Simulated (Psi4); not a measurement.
# U-wB97X/def2-TZVPP run of CH3O (hydroxymethyl radical)

What is the vertical doublet–quartet gap of CH3O (hydroxymethyl radical) at U-wB97X/def2-TZVPP? The job is set up through a Python script.

The results are computed with Psi4 1.11.

1 further run of the same task is left out (set aside as unsound or not needed).

**1. The system as given**

CH3O has 5 atoms, charge 0, and is taken as a doublet. As SMILES, `[CH2]O`. The shape is that of a PBE0-D4/def2-TZVP optimisation. This is one conformer, not always the lowest.

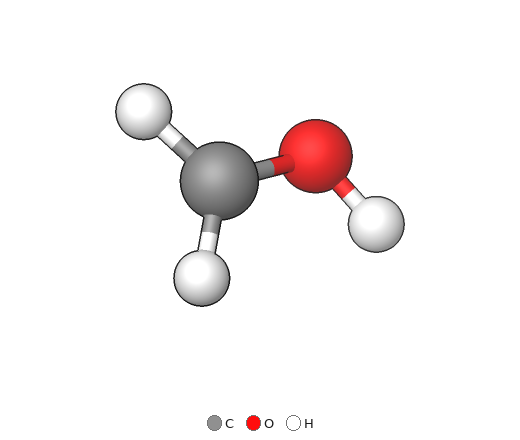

The structure, seen from a chosen angle (carbon grey, oxygen red, hydrogen white).

**2. Energy and gradient at U-wB97X/def2-TZVPP**

Contents of run.py:

```python
import psi4

psi4.set_memory('1600 MB')
psi4.set_num_threads(1)
psi4.core.set_output_file('output.dat', False)

molecule = psi4.geometry("""
0 2
C     -0.327200    -0.313600     0.020200
O      0.269400     0.900700     0.120200
H     -1.375200    -0.266500    -0.236200
H      0.274300    -1.179600    -0.230000
H      1.208500     0.785300     0.284400
symmetry c1
no_reorient
no_com
""")

psi4.set_options({
    'reference': 'uks',
    'puream': True,
    'e_convergence': 1e-09,
    'd_convergence': 1e-08,
    'scf_type': 'pk',
    'dft_radial_points': 99,
    'dft_spherical_points': 590,
    'maxiter': 200,
})

energy_value = psi4.gradient("wb97x/def2-TZVPP", molecule=molecule)
print('gradient / Eh bohr^-1')
print(energy_value.np.round(6))
```

Run with:

```console
$ python run.py
```

output.dat:

```text
gradient() will perform analytic gradient computation.

   => Loading Basis Set <=

    Name: DEF2-TZVPP
    Role: ORBITAL
    Keyword: BASIS

         ---------------------------------------------------------
                                   SCF
                              UKS Reference
                        1 Threads,   1525 MiB Core
         ---------------------------------------------------------

  ==> Geometry <==

    Molecular point group: c1
    Full point group: C1

    Geometry (in Angstrom), charge = 0, multiplicity = 2:

       Center              X                  Y                   Z               Mass
    ------------   -----------------  -----------------  -----------------  -----------------
         C           -0.327200000000    -0.313600000000     0.020200000000    12.000000000000
         O            0.269400000000     0.900700000000     0.120200000000    15.994914619570
         H           -1.375200000000    -0.266500000000    -0.236200000000     1.007825032230
         H            0.274300000000    -1.179600000000    -0.230000000000     1.007825032230
         H            1.208500000000     0.785300000000     0.284400000000     1.007825032230

  Running in c1 symmetry.

  Rotational constants: A =      5.30798  B =      0.86397  C =      0.75029 [cm^-1]
  Rotational constants: A = 159129.23728  B =  25901.13130  C =  22493.13562 [MHz]
  Nuclear repulsion =   35.444448525941397

  Charge       = 0
  Multiplicity = 2
  Electrons    = 17
  Nalpha       = 9
  Nbeta        = 8

  ==> Algorithm <==

  SCF Algorithm Type is PK.
  DIIS enabled.
  MOM disabled.
  Fractional occupation disabled.
  Guess Type is SAD.
  Energy threshold   = 1.00e-09
  Density threshold  = 1.00e-08
  Integral threshold = 1.00e-12

  ==> Primary Basis <==

  Basis Set: DEF2-TZVPP
    Blend: DEF2-TZVPP
    Number of shells: 40
    Number of basis functions: 104
    Number of Cartesian functions: 117
    Spherical Harmonics?: true
    Max angular momentum: 3

  ==> DFT Potential <==

   => LibXC <=

    Version 7.1.2

   => Composite Functional: WB97X <=

    wB97X Hyb-GGA Exchange-Correlation Functional

    Deriv               =              1
    GGA                 =           TRUE
    Meta                =          FALSE

    Exchange Hybrid     =           TRUE
    MP2 Hybrid          =          FALSE

   => Exchange-Correlation Functionals <=

    1.0000   wB97X range-separated functional

   => Exact (HF) Exchange <=

    0.8423            HF,LR [omega = 0.3000]
    0.1577               HF

   => LibXC Density Thresholds  <==

    XC_HYB_GGA_XC_WB97X:  1.00E-14

   => Molecular Quadrature <=

    Radial Scheme          =       TREUTLER
    Pruning Scheme         =           NONE
    Nuclear Scheme         =       TREUTLER

    Blocking Scheme        =         OCTREE
    BS radius alpha        =              1
    Pruning alpha          =              1
    Radial Points          =             99
    Spherical Points       =            590
    Total Points           =         281246
    Total Blocks           =           2080
    Max Points             =            256
    Max Functions          =            104
    Weights Tolerance      =       1.00E-15

  ==> Integral Setup <==

  Using in-core PK algorithm.
   Calculation information:
      Number of atoms:                   5
      Number of AO shells:              40
      Number of primitives:             64
      Number of atomic orbitals:       117
      Number of basis functions:       104

      Integral cutoff                 1.00e-12
      Number of threads:                 1

  Performing in-core PK
  Using 44725590 doubles for integral storage.
  We computed 334613 shell quartets total.
  Whereas there are 336610 unique shell quartets.

  Computing range-separated integrals for PK
  We computed 334613 wK shell quartets total.
  Whereas there are 336610 wK unique shell quartets.

  ==> DiskJK: Disk-Based J/K Matrices <==

    J tasked:                  Yes
    K tasked:                  Yes
    wK tasked:                 Yes
    Omega:               3.000E-01
    Memory [MiB]:              892
    Schwarz Cutoff:          1E-12

  Cached 25.0% of DFT collocation blocks in 0.188 [GiB].

  Minimum eigenvalue in the overlap matrix is 5.9715570372E-04.
  Reciprocal condition number of the overlap matrix is 9.1277793803E-05.
    Using symmetric orthogonalization.

  ==> Pre-Iterations <==

  SCF Guess: Superposition of Atomic Densities via on-the-fly atomic UHF (no occupation information).

   -------------------------
    Irrep   Nso     Nmo
   -------------------------
     A        104     104
   -------------------------
    Total     104     104
   -------------------------

  ==> Iterations <==

                        Total Energy        Delta E     RMS |[F,P]|

   @UKS iter SAD:  -114.46482590383266   -1.14465e+02   0.00000e+00
   @UKS iter   1:  -114.98590347864550   -5.21078e-01   4.57209e-03 DIIS/ADIIS
   @UKS iter   2:  -115.01927869793660   -3.33752e-02   4.06035e-03 DIIS/ADIIS
   @UKS iter   3:  -115.07718246405341   -5.79038e-02   6.16346e-04 DIIS/ADIIS
   @UKS iter   4:  -115.07872563539412   -1.54317e-03   1.60184e-04 DIIS/ADIIS
   @UKS iter   5:  -115.07893958986210   -2.13954e-04   4.45019e-05 DIIS
   @UKS iter   6:  -115.07896905311041   -2.94632e-05   1.76744e-05 DIIS
   @UKS iter   7:  -115.07897704061229   -7.98750e-06   5.57394e-06 DIIS
   @UKS iter   8:  -115.07897769539392   -6.54782e-07   1.00233e-06 DIIS
   @UKS iter   9:  -115.07897771426890   -1.88750e-08   2.92564e-07 DIIS
   @UKS iter  10:  -115.07897771568410   -1.41520e-09   8.66038e-08 DIIS
   @UKS iter  11:  -115.07897771582532   -1.41213e-10   2.37631e-08 DIIS
   @UKS iter  12:  -115.07897771583842   -1.31024e-11   7.07656e-09 DIIS
  Energy and wave function converged.

  ==> Post-Iterations <==

   Electrons on quadrature grid:
      Nalpha   =    8.9999999785 ; deviation = -2.149e-08
      Nbeta    =    7.9999999764 ; deviation = -2.360e-08
      Ntotal   =   16.9999999549 ; deviation = -4.510e-08

   @Spin Contamination Metric:   4.516107121E-03
   @S^2 Expected:                7.500000000E-01
   @S^2 Observed:                7.545161071E-01
   @S   Expected:                5.000000000E-01
   @S   Observed:                5.000000000E-01

    Orbital Energies [Eh]
    ---------------------

    Alpha Occupied:

       1A    -19.229863     2A    -10.296257     3A     -1.190885
       4A     -0.799703     5A     -0.648083     6A     -0.566937
       7A     -0.518941     8A     -0.466145     9A     -0.278809

    Alpha Virtual:

      10A      0.116944    11A      0.171200    12A      0.211670
      13A      0.250759    14A      0.309483    15A      0.316120
      16A      0.358945    17A      0.432049    18A      0.470829
      19A      0.540908    20A      0.553173    21A      0.574940
      22A      0.582355    23A      0.618255    24A      0.688276
      25A      0.801081    26A      0.807389    27A      0.847209
      28A      0.925284    29A      0.982355    30A      1.030103
      31A      1.042692    32A      1.137720    33A      1.203267
      34A      1.279002    35A      1.339109    36A      1.380340
      37A      1.485493    38A      1.530605    39A      1.542774
      40A      1.601038    41A      1.690379    42A      1.842653
      43A      1.938886    44A      1.962332    45A      2.000261
      46A      2.092801    47A      2.187383    48A      2.503589
      49A      2.563062    50A      2.638322    51A      2.720171
      52A      2.804308    53A      2.861508    54A      2.913176
      55A      2.956437    56A      3.003537    57A      3.029731
      58A      3.083703    59A      3.091062    60A      3.208861
      61A      3.256930    62A      3.297084    63A      3.416843
      64A      3.459075    65A      3.515176    66A      3.541027
      67A      3.594793    68A      3.678436    69A      3.706975
      70A      3.814915    71A      3.844248    72A      3.952166
      73A      3.971564    74A      4.021334    75A      4.056238
      76A      4.124434    77A      4.184606    78A      4.228511
      79A      4.337587    80A      4.515030    81A      4.607243
      82A      4.722069    83A      4.858894    84A      4.972279
      85A      4.978088    86A      5.026996    87A      5.087502
      88A      5.265556    89A      5.475095    90A      5.493056
      91A      5.689285    92A      5.868385    93A      6.035458
      94A      6.262722    95A      6.548132    96A      6.712117
      97A      6.790828    98A      6.836288    99A      6.906872
     100A      7.075669   101A      7.447853   102A      7.541351
     103A     23.241357   104A     43.739702

    Beta Occupied:

       1A    -19.225784     2A    -10.288019     3A     -1.178071
       4A     -0.768598     5A     -0.635329     6A     -0.556062
       7A     -0.474753     8A     -0.454175

    Beta Virtual:

       9A      0.056366    10A      0.118883    11A      0.178640
      12A      0.214881    13A      0.252058    14A      0.299048
      15A      0.342962    16A      0.355284    17A      0.444761
      18A      0.480033    19A      0.554607    20A      0.556887
      21A      0.584850    22A      0.590613    23A      0.622785
      24A      0.699214    25A      0.800803    26A      0.817876
      27A      0.862657    28A      0.928187    29A      0.987554
      30A      1.037164    31A      1.053226    32A      1.147327
      33A      1.211508    34A      1.283769    35A      1.344345
      36A      1.383523    37A      1.490426    38A      1.540241
      39A      1.586691    40A      1.614085    41A      1.703377
      42A      1.851456    43A      1.950216    44A      1.971389
      45A      2.006106    46A      2.102783    47A      2.193901
      48A      2.512486    49A      2.573608    50A      2.656559
      51A      2.722567    52A      2.831492    53A      2.885006
      54A      2.923097    55A      2.982587    56A      3.013026
      57A      3.071649    58A      3.121766    59A      3.129409
      60A      3.218698    61A      3.274348    62A      3.315247
      63A      3.423091    64A      3.472451    65A      3.528825
      66A      3.553269    67A      3.603311    68A      3.692671
      69A      3.719568    70A      3.827631    71A      3.853319
      72A      3.961230    73A      3.973588    74A      4.025871
      75A      4.060402    76A      4.131056    77A      4.193258
      78A      4.231492    79A      4.344634    80A      4.521951
      81A      4.614936    82A      4.738850    83A      4.868568
      84A      4.982559    85A      4.995319    86A      5.039749
      87A      5.095219    88A      5.276860    89A      5.483331
      90A      5.502403    91A      5.701828    92A      5.884578
      93A      6.049241    94A      6.273429    95A      6.564657
      96A      6.723896    97A      6.803856    98A      6.851463
      99A      6.913652   100A      7.081177   101A      7.453492
     102A      7.545465   103A     23.259745   104A     43.744407

    Final Occupation by Irrep:
              A
    DOCC [     8 ]
    SOCC [     1 ]
    NA   [     9 ]
    NB   [     8 ]

  @UKS Final Energy:  -115.07897771583842

   => Energetics <=

    Nuclear Repulsion Energy =             35.4444485259413966
    One-Electron Energy =                -226.4666684634696594
    Two-Electron Energy =                  86.4908778523927424
    DFT Exchange-Correlation Energy =     -10.5476356307028922
    Empirical Dispersion Energy =           0.0000000000000000
    VV10 Nonlocal Energy =                  0.0000000000000000
    Total Energy =                       -115.0789777158384197

  UHF NO Occupations:
  HONO-2 :    7  A 1.9993609
  HONO-1 :    8  A 1.9988111
  HONO-0 :    9  A 1.0000000
  LUNO+0 :   10  A 0.0011889
  LUNO+1 :   11  A 0.0006391
  LUNO+2 :   12  A 0.0002723
  LUNO+3 :   13  A 0.0001253

Computation Completed

Properties will be evaluated at   0.000000,   0.000000,   0.000000 [a0]

Properties computed using the SCF density matrix

 Multipole Moments:

 ------------------------------------------------------------------------------------
     Multipole            Electronic (a.u.)      Nuclear  (a.u.)        Total (a.u.)
 ------------------------------------------------------------------------------------

 L = 1.  Multiply by 2.5417464519 to convert [e a0] to [Debye]
 Dipole X            :         -0.0528185            0.5661619            0.5133435
 Dipole Y            :         -9.1068935            8.8121709           -0.2947227
 Dipole Z            :         -1.7748248            1.7026432           -0.0721816
 Magnitude           :                                                    0.5963163

 ------------------------------------------------------------------------------------

	total time  =         38 seconds =       0.63 minutes

         ------------------------------------------------------------
                                   SCF GRAD
         ------------------------------------------------------------

  ==> Geometry <==

    Molecular point group: c1
    Full point group: C1

    Geometry (in Angstrom), charge = 0, multiplicity = 2:

       Center              X                  Y                   Z               Mass
    ------------   -----------------  -----------------  -----------------  -----------------
         C           -0.327200000000    -0.313600000000     0.020200000000    12.000000000000
         O            0.269400000000     0.900700000000     0.120200000000    15.994914619570
         H           -1.375200000000    -0.266500000000    -0.236200000000     1.007825032230
         H            0.274300000000    -1.179600000000    -0.230000000000     1.007825032230
         H            1.208500000000     0.785300000000     0.284400000000     1.007825032230

  Nuclear repulsion =   35.444448525941397

  ==> Basis Set <==

  Basis Set: DEF2-TZVPP
    Blend: DEF2-TZVPP
    Number of shells: 40
    Number of basis functions: 104
    Number of Cartesian functions: 117
    Spherical Harmonics?: true
    Max angular momentum: 3

  ==> DirectJKGrad: Integral-Direct SCF Gradients <==

    Gradient:                    1
    J tasked:                  Yes
    K tasked:                  Yes
    wK tasked:                 Yes
    Omega:               3.000E-01
    Integrals threads:           1
    Schwarz Cutoff:          1E-12

  ==> DFT Potential <==

   => LibXC <=

    Version 7.1.2

   => Composite Functional: WB97X <=

    wB97X Hyb-GGA Exchange-Correlation Functional

    Deriv               =              1
    GGA                 =           TRUE
    Meta                =          FALSE

    Exchange Hybrid     =           TRUE
    MP2 Hybrid          =          FALSE

   => Exchange-Correlation Functionals <=

    1.0000   wB97X range-separated functional

   => Exact (HF) Exchange <=

    0.8423            HF,LR [omega = 0.3000]
    0.1577               HF

   => LibXC Density Thresholds  <==

    XC_HYB_GGA_XC_WB97X:  1.00E-14

   => Molecular Quadrature <=

    Radial Scheme          =       TREUTLER
    Pruning Scheme         =           NONE
    Nuclear Scheme         =       TREUTLER

    Blocking Scheme        =         OCTREE
    BS radius alpha        =              1
    Pruning alpha          =              1
    Radial Points          =             99
    Spherical Points       =            590
    Total Points           =         281246
    Total Blocks           =           2080
    Max Points             =            256
    Max Functions          =            104
    Weights Tolerance      =       1.00E-15

  -Total Gradient:
     Atom            X                  Y                   Z
    ------   -----------------  -----------------  -----------------
       1        0.002330988267     0.002780942535     0.000558289908
       2       -0.004931790519    -0.001039059535    -0.000810046752
       3       -0.000737315290     0.000048390382    -0.000176143816
       4        0.000077083908    -0.000970511028    -0.000233761759
       5        0.003261170112    -0.000819238371     0.000641076377

	total time  =         13 seconds =       0.22 minutes
```

The script printed:

```text
gradient / Eh bohr^-1
[[ 2.331e-03  2.781e-03  5.580e-04]
 [-4.932e-03 -1.039e-03 -8.100e-04]
 [-7.370e-04  4.800e-05 -1.760e-04]
 [ 7.700e-05 -9.710e-04 -2.340e-04]
 [ 3.261e-03 -8.190e-04  6.410e-04]]
```

It took 53 s on 1 thread of AMD EPYC 7R43 (Zen 3), shared host; peak memory 0.74 GiB.

[end of part 1 of 2]
